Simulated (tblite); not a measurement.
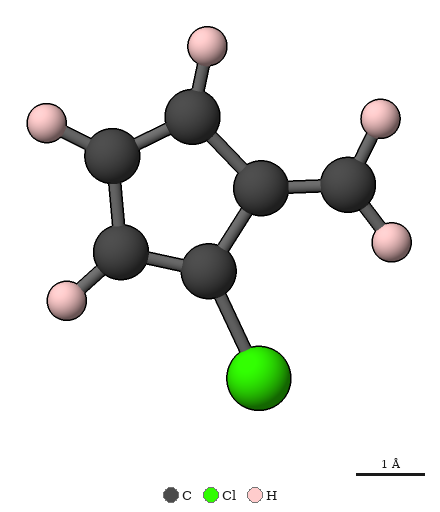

This is the input geometry for a relaxation of C$_{6}$H$_{5}$Cl. The picture is a ball-and-stick view, seen at a tilt.

Level of theory: tblite 0.8.0, GFN2-xTB geometry optimisation, gas phase.

```xyz
12

C    -1.9562   -0.0818    0.0825
C    -0.6699   -0.0663    0.0984
C     0.3012   -0.5868    1.0847
C     1.5121   -0.3131    0.6261
C     1.4433    0.3753   -0.6453
C     0.1585    0.5197   -0.9585
Cl   -0.5170    1.2946   -2.4009
H    -2.4795   -0.5425    0.9345
H    -2.5670    0.3359   -0.7042
H     0.0370   -1.0874    2.0050
H     2.4626   -0.5611    1.1018
H     2.2759    0.7128   -1.2501
```

Question: What does the optimiser find from here?

Answer: The atom that moves furthest after the best rigid fit is C1 (0.058 Å). By element the largest moves are C 0.058 Å, H 0.055 Å, Cl 0.044 Å. Near-neighbour distances that change, for instance: C6–Cl7 1.771 → 1.708 Å, C1–C2 1.286 → 1.333 Å, C1–H8 1.101 → 1.077 Å, C3–C4 1.323 → 1.345 Å. Bond angles that change, for instance: C2–C1–H9 124.7° → 121.2°, C2–C1–H8 118.1° → 121.5°, C1–C2–C3 131.3° → 128.2°. After 23 geometry steps the energy has fallen by 4.10 kcal/mol. Cost: 0.1 s on 1 thread of Arm Neoverse V2, with other jobs on the host.

The structure at the end:

```xyz
12

C    -1.9931   -0.1004    0.1232
C    -0.6616   -0.0549    0.0794
C     0.2931   -0.5697    1.0572
C     1.5362   -0.3098    0.6151
C     1.4666    0.3818   -0.6624
C     0.1681    0.5341   -0.9818
Cl   -0.4882    1.2770   -2.3723
H    -2.5143   -0.5567    0.9479
H    -2.5928    0.3189   -0.6676
H     0.0063   -1.0662    1.9642
H     2.4618   -0.5584    1.1012
H     2.3189    0.7036   -1.2302
```

After the run, drawn alike:

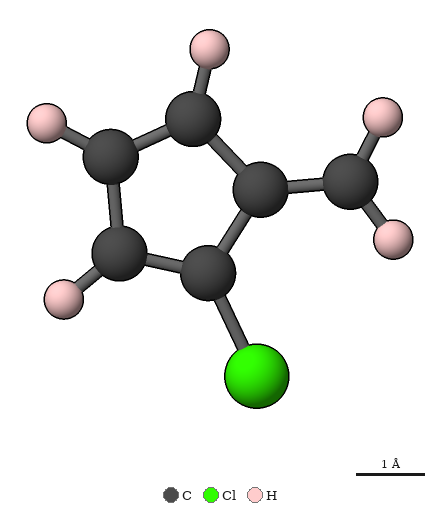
